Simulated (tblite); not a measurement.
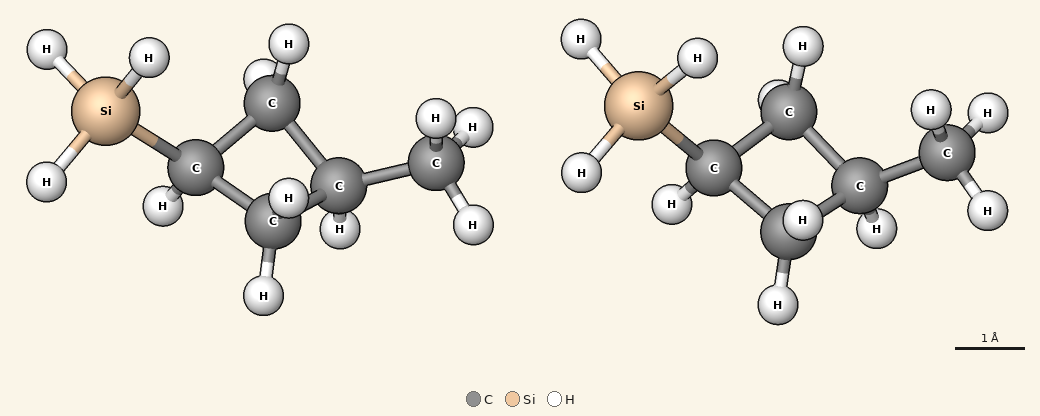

Two geometries of C5H12Si, drawn at one scale. One is the start of a relaxation, the other its converged end. A ball-and-stick model, seen from a free direction.

All numbers below come from GFN2-xTB geometry optimisation, gas phase in tblite. 

**Which one is relaxed?**

The right one is the relaxed one. Over 53 geometry steps the energy falls by 19.5 kJ/mol. The atom that moves furthest after the best rigid fit is an H atom (0.42 Å). Largest moves by element: H 0.42 Å, C 0.28 Å, Si 0.23 Å. Among the contacts that change: C–Si 1.918 → 1.896 Å, H–Si 1.479 → 1.465 Å, C–C 1.557 → 1.542 Å, C–C 1.532 → 1.518 Å. Bond angles that change, for instance: C–C–H 113.8° → 110.4°, C–C–H 116.5° → 113.5°, C–C–C 86.8° → 89.6°.

Timing: the GFN2-xTB geometry optimisation behind this (18 atoms in its input) needed 0.53 s of wall time on one thread of Arm Neoverse N1, with a peak memory of 0.18 GiB. The host was shared with other jobs.
